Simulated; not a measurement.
# Ta3Ga2: a trial structure relaxed

Where does this trial cell of Ta3Ga2 go when cell and atoms are let free?

Computed with an electronic-structure code (DFT PBE, scalar-relativistic, plane waves, PAW, unless a step's input says otherwise).

## (1) The system as given

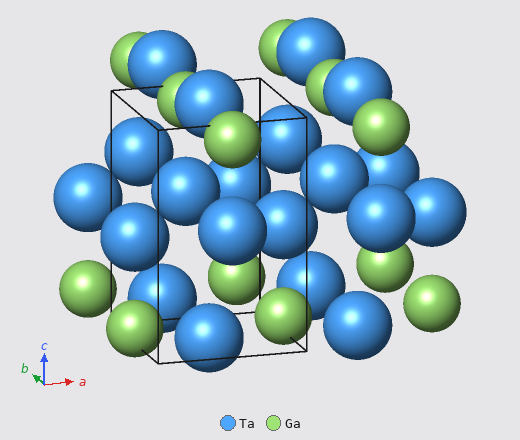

The starting structure, seen slightly off an axis (tantalum blue, gallium green). 2×2×1 cells are drawn. Atoms on the faces are drawn again on the opposite ones.

Coordinates:

```
CELL_PARAMETERS angstrom
3.87409 0.00000 0.00000
0.00000 3.87409 0.00000
0.00000 0.00000 6.02675
ATOMIC_POSITIONS crystal
Ta 0.00000 0.50000 0.45752
Ta 0.50000 0.00000 0.54248
Ta 0.50000 0.50000 0.00000
Ga 0.00000 0.50000 0.06667
Ga 0.50000 0.00000 0.93333
```

Recipe of the guess: random cell by space group and Wyckoff sites (P-4m2, No. 115). Its size is a rough estimate.

## (2) The guess as it stands, on a coarse mesh

input.yaml

```yaml
crystal:
  lattice:
    - [3.87408776, 0.0, 0.0]
    - [0.0, 3.87408776, 0.0]
    - [0.0, 0.0, 6.02675263]
  atoms:
    - { symbol: Ta, position: [0.0, 0.5, 0.45752046] }
    - { symbol: Ta, position: [0.5, 0.0, 0.54247954] }
    - { symbol: Ta, position: [0.5, 0.5, 0.0] }
    - { symbol: Ga, position: [0.0, 0.5, 0.06666676] }
    - { symbol: Ga, position: [0.5, 0.0, 0.93333324] }
basis:
  ecutwfc: 420
kpoints:
  mp_grid: { grid: [4, 4, 4] }
hamiltonian:
  xc: pbe
scf:
  occupations: { method: gaussian, width: 0.1 }
  lower_state_search: "off"
output:
  forces: true
  stress: true
  eigenvalues: true
```

The run is started by

```
$ dft run input.yaml --threads 1 --pin off --max-ram 2560MiB --backend cpu --events-out ev --progress --plain --runs-dir out
```

The program printed (excerpt; [...] marks lines left out):

```text
Warning: RAYON_NUM_THREADS=1 ignored (pool sized by the plan → 1); use --threads N
[...]
Pseudopotentials: kind: paw
Pseudopotential: Ta, paw, valence charge 13, recommended cutoff 420 eV (normal), Ta.paw
Pseudopotential: Ga, paw, valence charge 13, recommended cutoff 420 eV (normal), Ga.paw
Functional definition: PBE
[...]
Crystal: 5 atoms, lattice volume = 90.453 Å³
Basis set: ecut = 420 eV, 1781 PW (Γ), exchange–correlation on 54×54×90 points (8 copies of the dense FFT grid, shifted against one another)
Bands: 39, of which v1, the nominal top of the filled ones, is band 33 counted from 1 (32 counted from 0)
Symmetry: 8 space group operations
Space group: P-4m2 (ITA 115), of the structure as read, at distance tolerance 4.5e-5 Å
[...]
SCF converged after 9 iterations
Free energy (F): -37345.035515 eV
[...]
E sigma→0 (E₀):  -37345.014734 eV
Entropy (-TS):   -0.041562 eV (-8.312 meV/atom)
Fermi energy:    14.740515 eV
[...]
--- Forces (eV/Å), atoms counted from 1 ---
  atom   1  Ta     0.00000000     0.00000000     3.96853902
  atom   2  Ta    -0.00000000     0.00000000    -3.96853902
  atom   3  Ta    -0.00000000     0.00000000     0.00000000
  atom   4  Ga     0.00000000     0.00000000     2.14231608
  atom   5  Ga     0.00000000     0.00000000    -2.14231608
[...]
--- Stress (GPa, compression-positive) ---
       90.624905       0.000000      -0.000000
        0.000000      90.624905       0.000000
       -0.000000       0.000000      17.934373
  P = ⅓ Tr σ = 66.3947 GPa (663.947 kbar)
--- Band table (eV; the first three rows and the last of 18) ---
[...]
```

It took 11 s on 1 thread of Intel Xeon Platinum 8375C at 2.90GHz (Ice Lake), shared host; peak memory 0.36 GiB.

Read-out: pressure 66.4 GPa, largest force 3.97 eV/Å, gap on this mesh none (metal). A guess like this is first relaxed loosely on the coarse mesh.

## (3) A loose first relaxation

input.yaml, as its differences from that of step 2:

```diff
@@ -24 +24,6 @@
   eigenvalues: true
+relax:
+  adjacent_minimum: "off"
+  f_tol: 0.04
+  max_steps: 70
+  cell: { stress_tol: 0.4 }
```

The run is started by

```
$ dft run input.yaml --threads 1 --pin off --max-ram 2560MiB --backend cpu --events-out ev --progress --plain --runs-dir out
```

The program printed:

```text
Warning: RAYON_NUM_THREADS=1 ignored (pool sized by the plan → 1); use --threads N
Engine: dft, x86_64-unknown-linux-gnu
Pseudopotentials: kind: paw
Pseudopotential: Ta, paw, valence charge 13, recommended cutoff 420 eV (normal), Ta.paw
Pseudopotential: Ga, paw, valence charge 13, recommended cutoff 420 eV (normal), Ga.paw
Functional definition: PBE
  parameter kappa = 0.804
  parameter beta = 0.06672455060314922
  exchange = pbe_x(kappa = kappa, mu = beta*pi^2/3)
  correlation = pbe_c(beta = beta)
Crystal: 5 atoms, lattice volume = 90.453 Å³
Basis set: ecut = 420 eV, 1781 PW (Γ), exchange–correlation on 54×54×90 points (8 copies of the dense FFT grid, shifted against one another)
Bands: 39, of which v1, the nominal top of the filled ones, is band 33 counted from 1 (32 counted from 0)
Symmetry: 8 space group operations
Space group: P-4m2 (ITA 115), of the structure as read, at distance tolerance 4.5e-5 Å
k-points: 18 of 64 (time reversal used)
Non-local potential: Ta, projectors of the file, l = 0: 3, l = 1: 2, l = 2: 2, l = 3: 1
Non-local potential: Ga, projectors of the file, l = 0: 2, l = 1: 2, l = 2: 3, l = 3: 1
PAW form: soft (Blöchl's): semilocal exchange-correlation on the pseudo side does not see the compensation charge
PAW one-centre angular grid: Ta, 590 points (default); XC on 64 Gauss nodes
PAW one-centre angular grid: Ga, 590 points (default); XC on 64 Gauss nodes
Initial density: superposition of atomic densities (neutral atoms: chi_scale 0, normalization atom), corrected by the library's trained network
Initial wavefunctions: pseudopotential atomic-orbital guess
Functional: x = pbe(κ = 0.804, μ = 0.2195149727645171), c = pbe(β = 0.06672455060314922)
SCF iter   1: F=—  HF=-37345.175979 eV  |F-HF|=—  |Δ(HF+E_count)|=         —  Δρ=1.68e-2  dr2=1.18e0  ethr=1.77e-3  ⟨swp⟩=5.7  Hψ=2917  notcnv=0
preconditioner: auto → Kerker (q_TF=auto, 2.582 Å⁻¹)  [metal: Δε(μ)=0.020 eV  Ē_g=11.280 eV  σ=0.100 eV  W_gap=0.11  n_scr=28 (ndim 8)  ℏωp=25.0 eV  f_vac=0.000  D(μ)=5.29/eV (n_scr^D=50)]
SCF iter   2: F=—  HF=-37345.086478 eV  |F-HF|=—  |Δ(HF+E_count)|=   8.95e-2  Δρ=9.30e-3  dr2=3.84e-1  ethr=1.77e-3  ⟨swp⟩=1.8  Hψ=883  notcnv=0  defer=4
SCF iter   3: F=—  HF=-37345.053647 eV  |F-HF|=—  |Δ(HF+E_count)|=   3.28e-2  Δρ=5.23e-3  dr2=3.93e-2  ethr=5.90e-4  ⟨swp⟩=2.1  Hψ=1132  notcnv=0  defer=15
SCF iter   4: F=—  HF=-37345.036063 eV  |F-HF|=—  |Δ(HF+E_count)|=   1.76e-2  Δρ=1.83e-3  dr2=4.66e-3  ethr=6.04e-5  ⟨swp⟩=2.0  Hψ=1116  notcnv=0  defer=16
SCF iter   5: F=—  HF=-37345.035826 eV  |F-HF|=—  |Δ(HF+E_count)|=   2.36e-4  Δρ=8.89e-4  dr2=3.49e-3  ethr=7.17e-6  ⟨swp⟩=2.1  Hψ=1033  notcnv=0  defer=20
SCF iter   6: F=—  HF=-37345.035524 eV  |F-HF|=—  |Δ(HF+E_count)|=   3.02e-4  Δρ=2.41e-4  dr2=2.29e-4  ethr=5.38e-6  ⟨swp⟩=1.1  Hψ=699  notcnv=0  defer=20
SCF iter   7: F=—  HF=-37345.035506 eV  |F-HF|=—  |Δ(HF+E_count)|=   1.86e-5  Δρ=5.51e-5  dr2=5.94e-6  ethr=3.52e-7  ⟨swp⟩=1.6  Hψ=704  notcnv=0  defer=21
SCF iter   8: F=—  HF=-37345.035515 eV  |F-HF|=—  |Δ(HF+E_count)|=   9.01e-6  Δρ=1.59e-5  dr2=4.61e-7  ethr=9.14e-9  ⟨swp⟩=2.0  Hψ=952  notcnv=0  defer=23
SCF iter   9: F=-37345.035515 eV  HF=-37345.035515 eV  |F-HF|=9.60e-9  |Δ(HF+E_count)|=   5.31e-8  Δρ=4.38e-6  dr2=3.16e-8  ethr=1.54e-10  ⟨swp⟩=9.1  Hψ=2868  notcnv=0
SCF 1 converged in 9 iterations: F = -37345.035515 eV  dr2 = 3.16e-8
relax step   1: F+E_penalty+E_count = -37345.03551489 eV  Δ(F+E_penalty+E_count) = +0.000e0 eV  max|allowed force component| = 3.969e0 eV/Å  Δτ_max = 0.0000 Å  P = +66.395 GPa  Ω = 90.453 Å³  (9 SCF iters, dr2 threshold 1.00e-7 eV, accepted)
[... from here on, the SCF cycles and remarks between the steps are left out ...]
relax step   2: F+E_penalty+E_count = -37349.74499732 eV  Δ(F+E_penalty+E_count) = -4.709e0 eV  max|allowed force component| = 3.420e0 eV/Å  Δτ_max = 0.0812 Å  P = +35.123 GPa  Ω = 100.209 Å³  energy of the carried Pulay correction = -5.107e-3 eV  (9 SCF iters, dr2 threshold 5.00e-7 eV, accepted)
relax step   3: F+E_penalty+E_count = -37353.07192232 eV  Δ(F+E_penalty+E_count) = -3.327e0 eV  max|allowed force component| = 2.139e0 eV/Å  Δτ_max = 0.1931 Å  P = +15.735 GPa  Ω = 106.603 Å³  energy of the carried Pulay correction = -8.181e-3 eV  (8 SCF iters, dr2 threshold 5.00e-7 eV, accepted)
relax step   4: F+E_penalty+E_count = -37354.81451400 eV  Δ(F+E_penalty+E_count) = -1.743e0 eV  max|allowed force component| = 1.186e0 eV/Å  Δτ_max = 0.1948 Å  P = +5.930 GPa  Ω = 109.252 Å³  energy of the carried Pulay correction = -9.398e-3 eV  (8 SCF iters, dr2 threshold 5.00e-7 eV, accepted)
relax step   5: F+E_penalty+E_count = -37355.83311734 eV  Δ(F+E_penalty+E_count) = -1.019e0 eV  max|allowed force component| = 1.138e0 eV/Å  Δτ_max = 0.1593 Å  P = +2.700 GPa  Ω = 108.724 Å³  energy of the carried Pulay correction = -9.158e-3 eV  (8 SCF iters, dr2 threshold 5.00e-7 eV, accepted)
relax step   6: F+E_penalty+E_count = -37356.38615181 eV  Δ(F+E_penalty+E_count) = -5.530e-1 eV  max|allowed force component| = 6.113e-1 eV/Å  Δτ_max = 0.1363 Å  P = +3.856 GPa  Ω = 107.209 Å³  energy of the carried Pulay correction = -8.462e-3 eV  (8 SCF iters, dr2 threshold 5.00e-7 eV, accepted)
relax step   7: F+E_penalty+E_count = -37356.53562546 eV  Δ(F+E_penalty+E_count) = -1.495e-1 eV  max|allowed force component| = 7.192e-1 eV/Å  Δτ_max = 0.1381 Å  P = +5.319 GPa  Ω = 105.916 Å³  energy of the carried Pulay correction = -7.860e-3 eV  (8 SCF iters, dr2 threshold 5.00e-7 eV, accepted)
relax step   8: F+E_penalty+E_count = -37356.97632821 eV  Δ(F+E_penalty+E_count) = -4.407e-1 eV  max|allowed force component| = 8.919e-1 eV/Å  Δτ_max = 0.1950 Å  P = +4.580 GPa  Ω = 105.358 Å³  energy of the carried Pulay correction = -7.598e-3 eV  (8 SCF iters, dr2 threshold 5.00e-7 eV, accepted)
relax step   9: F+E_penalty+E_count = -37357.62209031 eV  Δ(F+E_penalty+E_count) = -6.458e-1 eV  max|allowed force component| = 8.508e-1 eV/Å  Δτ_max = 0.1951 Å  P = +3.987 GPa  Ω = 104.658 Å³  energy of the carried Pulay correction = -7.267e-3 eV  (8 SCF iters, dr2 threshold 5.00e-7 eV, accepted)
relax step  10: F+E_penalty+E_count = -37358.04905891 eV  Δ(F+E_penalty+E_count) = -4.270e-1 eV  max|allowed force component| = 5.812e-1 eV/Å  Δτ_max = 0.1951 Å  P = +4.816 GPa  Ω = 103.648 Å³  energy of the carried Pulay correction = -6.785e-3 eV  (8 SCF iters, dr2 threshold 5.00e-7 eV, accepted)
relax step  11: F+E_penalty+E_count = -37358.42123796 eV  Δ(F+E_penalty+E_count) = -3.722e-1 eV  max|allowed force component| = 4.162e-1 eV/Å  Δτ_max = 0.0985 Å  P = +0.044 GPa  Ω = 105.533 Å³  energy of the carried Pulay correction = -7.681e-3 eV  (8 SCF iters, dr2 threshold 5.00e-7 eV, accepted)
relax step  12: F+E_penalty+E_count = -37358.87767565 eV  Δ(F+E_penalty+E_count) = -4.564e-1 eV  max|allowed force component| = 6.794e-1 eV/Å  Δτ_max = 0.0919 Å  P = -1.702 GPa  Ω = 104.388 Å³  energy of the carried Pulay correction = -7.139e-3 eV  (8 SCF iters, dr2 threshold 5.00e-7 eV, accepted)
relax step  13: F+E_penalty+E_count = -37359.68190717 eV  Δ(F+E_penalty+E_count) = -8.042e-1 eV  max|allowed force component| = 7.050e-1 eV/Å  Δτ_max = 0.0877 Å  P = -2.478 GPa  Ω = 101.675 Å³  energy of the carried Pulay correction = -5.830e-3 eV  (8 SCF iters, dr2 threshold 5.00e-7 eV, accepted)
relax step  14: F+E_penalty+E_count = -37360.60858589 eV  Δ(F+E_penalty+E_count) = -9.267e-1 eV  max|allowed force component| = 4.497e-1 eV/Å  Δτ_max = 0.0710 Å  P = -2.126 GPa  Ω = 98.311 Å³  energy of the carried Pulay correction = -4.155e-3 eV  (8 SCF iters, dr2 threshold 5.00e-7 eV, accepted)
relax step  15: F+E_penalty+E_count = -37361.28985849 eV  Δ(F+E_penalty+E_count) = -6.813e-1 eV  max|allowed force component| = 5.398e-1 eV/Å  Δτ_max = 0.0632 Å  P = -0.894 GPa  Ω = 95.139 Å³  energy of the carried Pulay correction = -2.520e-3 eV  (8 SCF iters, dr2 threshold 5.00e-7 eV, accepted)
relax step  16: F+E_penalty+E_count = -37361.55917922 eV  Δ(F+E_penalty+E_count) = -2.693e-1 eV  max|allowed force component| = 2.647e-1 eV/Å  Δτ_max = 0.1611 Å  P = +2.516 GPa  Ω = 91.469 Å³  energy of the carried Pulay correction = -5.576e-4 eV  (8 SCF iters, dr2 threshold 5.00e-7 eV, accepted)
relax step  17: F+E_penalty+E_count = -37361.57279150 eV  Δ(F+E_penalty+E_count) = -1.361e-2 eV  max|allowed force component| = 4.669e-2 eV/Å  Δτ_max = 0.0114 Å  P = -0.315 GPa  Ω = 93.005 Å³  energy of the carried Pulay correction = -1.388e-3 eV  (6 SCF iters, dr2 threshold 5.00e-7 eV, accepted)
relax step  18: F+E_penalty+E_count = -37361.57392326 eV  Δ(F+E_penalty+E_count) = -1.132e-3 eV  max|allowed force component| = 2.793e-2 eV/Å  Δτ_max = 0.0076 Å  P = +0.076 GPa  Ω = 92.788 Å³  energy of the carried Pulay correction = -1.272e-3 eV  (6 SCF iters, dr2 threshold 5.00e-7 eV, accepted)
relax step  19: F+E_penalty+E_count = -37361.59544419 eV  Δ(F+E_penalty+E_count) = -2.152e-2 eV  max|allowed force component| = 3.241e-2 eV/Å  Δτ_max = 0.0000 Å  P = +0.335 GPa  Ω = 92.788 Å³  stress off target by 1.00e0 GPa  SCF on the basis re-selected at this cell (its energy is not comparable with the rows above)  (6 SCF iters)
relax step  20: F+E_penalty+E_count = -37361.59706872 eV  Δ(F+E_penalty+E_count) = -1.625e-3 eV  max|allowed force component| = 1.152e-2 eV/Å  Δτ_max = 0.0177 Å  P = +0.023 GPa  Ω = 92.923 Å³  energy of the carried Pulay correction = -4.303e-5 eV  (6 SCF iters, dr2 threshold 5.00e-7 eV, accepted)
relax step  21: F+E_penalty+E_count = -37361.59706476 eV  Δ(F+E_penalty+E_count) = +3.957e-6 eV  max|allowed force component| = 1.191e-2 eV/Å  Δτ_max = 0.0000 Å  P = +0.024 GPa  Ω = 92.923 Å³  stress off target by 3.76e-2 GPa  SCF on the basis re-selected at this cell (its energy is not comparable with the rows above)  (6 SCF iters)
basis re-selected at this cell: Δ(F+E_penalty+E_count) = +3.957e-6 eV, ΔP = +0.001 GPa vs the last step (what re-selecting the basis moved, of the pressure what is left beyond the Pulay correction that the steps carried, after the strain that the cell walked since its last selection, with what the two solves' SCF thresholds leave and, on support functions, any second-order correction that the steps lacked; it is no measure of the basis error at this ecutwfc). The dense FFT grid was sized anew with the basis: this SCF ran on 25×25×50 points, the steps before it on 25×25×48, so part of this shift can come from that change (see relax.cell in the input reference). This SCF's stress stands 3.76e-2 GPa from its target on what of the cell is left free (relax.cell.stress_tol is 4.00e-1 GPa) and its largest allowed force component is 1.19e-2 eV/Å (relax.f_tol is 4.00e-2 eV/Å): within both
SCF converged after 6 iterations
Free energy (F): -37361.597065 eV
Harris-Foulkes:  -37361.597065 eV  (|F-HF|=7.28e-12)
Internal energy: -37361.592964 eV  (E = F + TS)
E sigma→0 (E₀):  -37361.595015 eV
Entropy (-TS):   -0.004100 eV (-0.820 meV/atom)
Fermi energy:    14.541525 eV
--- Per-component energies (eV) ---
  E_band       = -418.768856
  E_kinetic    = 1326.852405
  E_local      = -5659.561525  (includes V_loc(G=0)·N_el)
  E_nonlocal   = 882.621099
  E_hartree    = 2451.586998
  E_xc         = -795.139886
  E_vxc        = -729.980242  (∫ρ·V_xc dr)
  E_paw        = -29155.962053  (= ΣΔE_a)
  E_vpaw       = -1141.874841  (= ΣTr[D̂ρ^β])
  E_aug_tail   = 0.000287  (compensation charges beyond the density's cutoff)
  E_ewald      = -6411.990289
  E_smearing   = -0.004100  (= −TS)
  E_closure    = 0.000000  (closes the sum)
  Σ components = -37361.597065   (vs F -37361.597065, Δ=0.00e0)
--- Forces (eV/Å), atoms counted from 1 ---
  atom   1  Ta     0.00000000     0.00000000     0.01190582
  atom   2  Ta     0.00000000     0.00000000    -0.01190582
  atom   3  Ta     0.00000000     0.00000000     0.00000000
  atom   4  Ga     0.00000000     0.00000000     0.00124847
  atom   5  Ga     0.00000000     0.00000000    -0.00124847
  max |Σ_I F_I| component: 8.15e-17 eV/Å
--- Stress (GPa, compression-positive) ---
        0.016828       0.000000       0.000000
        0.000000       0.016828      -0.000000
        0.000000      -0.000000       0.037576
  P = ⅓ Tr σ = 0.0237 GPa (0.237 kbar)
--- Band table (eV; the first three rows and the last of 18) ---
  k-point 0: bands = ["-53.3680", "-53.2207", "-53.1983", "-19.8717", "-19.8717", "-19.8140", "-19.7489", "-19.7489", "-19.7414", "-19.6228", "-19.6228", "-19.4988", "0.4728", "0.4841", "0.4924", "0.4943", "0.5132", "0.5240", "0.5406", "0.5406", "0.5889", "0.5889", "4.9918", "7.0674", "9.8752", "12.3065", "12.7612", "13.2498", "13.7366", "13.7366", "14.6423", "14.8529", "14.9170", "14.9170", "15.6018", "16.5567", "17.0529", "17.2777", "17.2825"]
[... 3 lines left out ...]
--- Relaxed structure (19 steps of the walk, 19 accepted, 2 SCFs on fresh bases) ---
  F+E_penalty+E_count = -37361.59706476 eV   max|allowed force component| = 1.191e-2 eV/Å   (the final SCF, on the basis selected at the relaxed cell)
  cell:  # Å, volume = 92.9228 Å³
    - [3.592758256468743, -1.6621460498169733e-33, 6.399262291795346e-33]
    - [-2.3270044697437622e-33, 3.592758256468743, 0.0]
    - [9.95505864511893e-33, 0.0, 7.198899990809768]
  atoms:
    - { symbol: Ta, position: [-5.591483309478627e-33, 0.5, 0.6348821481165998] }
    - { symbol: Ta, position: [0.5, -4.6804766183164564e-67, 0.3651178518834004] }
    - { symbol: Ta, position: [0.5, 0.5, 4.533435570365316e-19] }
    - { symbol: Ga, position: [-3.98202100990654e-33, 0.5, 0.2629404061854] }
    - { symbol: Ga, position: [0.5, -9.448429260196085e-67, 0.7370595938146001] }
```

Wall time 1.7 min (1 thread of Intel Xeon Platinum 8375C at 2.90GHz (Ice Lake), shared host); peak memory 0.39 GiB.

Step by step:

```csv
step,E - E(step 1) (eV/cell),largest force component (eV/Å),pressure (GPa),volume (Å³)
1,0.0000,3.9685,66.39,90.45
2,-4.7095,3.4199,35.12,100.21
3,-8.0364,2.1389,15.74,106.60
4,-9.7790,1.1861,5.93,109.25
5,-10.7976,1.1384,2.70,108.72
6,-11.3506,0.6113,3.86,107.21
7,-11.5001,0.7192,5.32,105.92
8,-11.9408,0.8919,4.58,105.36
9,-12.5866,0.8508,3.99,104.66
10,-13.0135,0.5812,4.82,103.65
11,-13.3857,0.4162,0.04,105.53
12,-13.8422,0.6794,-1.70,104.39
13,-14.6464,0.7050,-2.48,101.67
14,-15.5731,0.4497,-2.13,98.31
15,-16.2543,0.5398,-0.89,95.14
16,-16.5237,0.2647,2.52,91.47
17,-16.5373,0.0467,-0.31,93.01
18,-16.5384,0.0279,0.08,92.79
19,-16.5599,0.0324,0.34,92.79
20,-16.5616,0.0115,0.02,92.92
21,-16.5615,0.0119,0.02,92.92
```

Step 1 is the start. Steps 19, 21 each repeat the geometry before them on a plane-wave basis chosen anew, so the energy can jump there without any move.

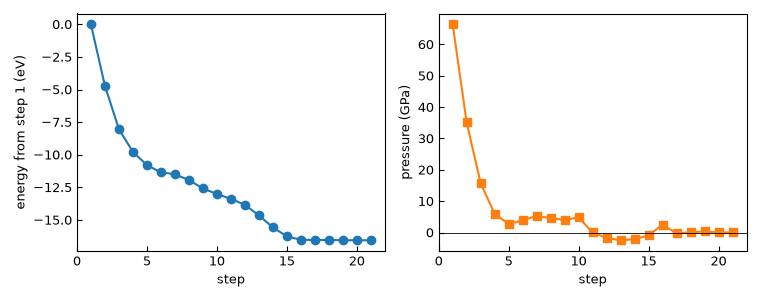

Energy and pressure along the relaxation.

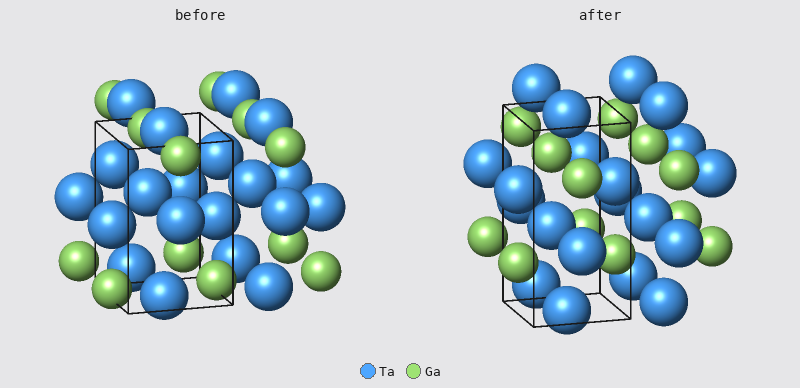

The structure before (left) and after (right) the relaxation, drawn at the same scale.

|  | before | after | change |
| --- | --- | --- | --- |
| a (Å) | 3.874 | 3.593 | -7.3 % |
| b (Å) | 3.874 | 3.593 | -7.3 % |
| c (Å) | 6.027 | 7.199 | +19.4 % |
| volume (Å³/atom) | 18.09 | 18.58 | +2.7 % |
| shortest distance (Å) | 1.978 | 2.610 | +31.9 % |
| space group (0.01 Å) | P-4m2 | P-4m2 | same |

The run keeps the 8 symmetry operations of the start, so it could not have lowered the symmetry.

(Part 1 of 3 ends here.)
